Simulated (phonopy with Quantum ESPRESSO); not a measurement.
# Atomic motion in the optical modes of PbO₂

A single layer of PbO₂ with a hexagonal cell, 2.5 Å from its lowest to its highest nuclei. Drawn is one of the zone-centre modes. The arrows give direction and relative size of each atom's displacement. Modes computed with LDA in Quantum ESPRESSO and phonopy from the forces in 1 × 1 × 1 supercells with displaced atoms (15 × 15 × 1 k-points for the unit cell).

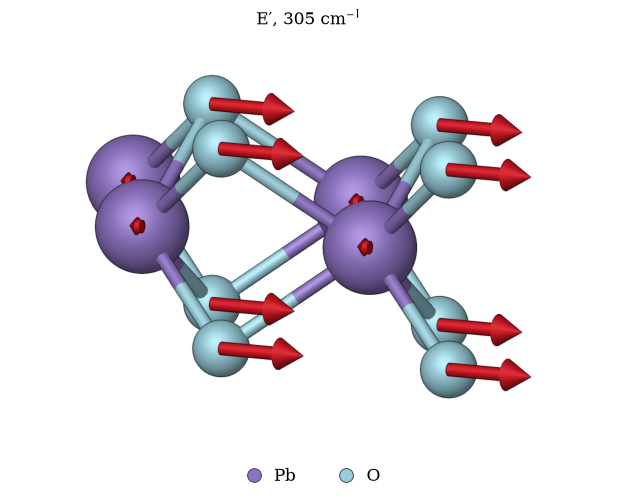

The E′ mode at 305 cm⁻¹ is twofold, so the motion can also point elsewhere; in it O has 87 % of the kinetic energy.

Cost of the run (Quantum ESPRESSO, forces on displaced supercells, LDA, PbO2, 3 atoms, k-mesh 15×15×1, supercell 1×1×1): 12 min of wall time on 2 threads of Arm Neoverse V1, shared host.

[This study's Quantum ESPRESSO runs used version 7.5.]
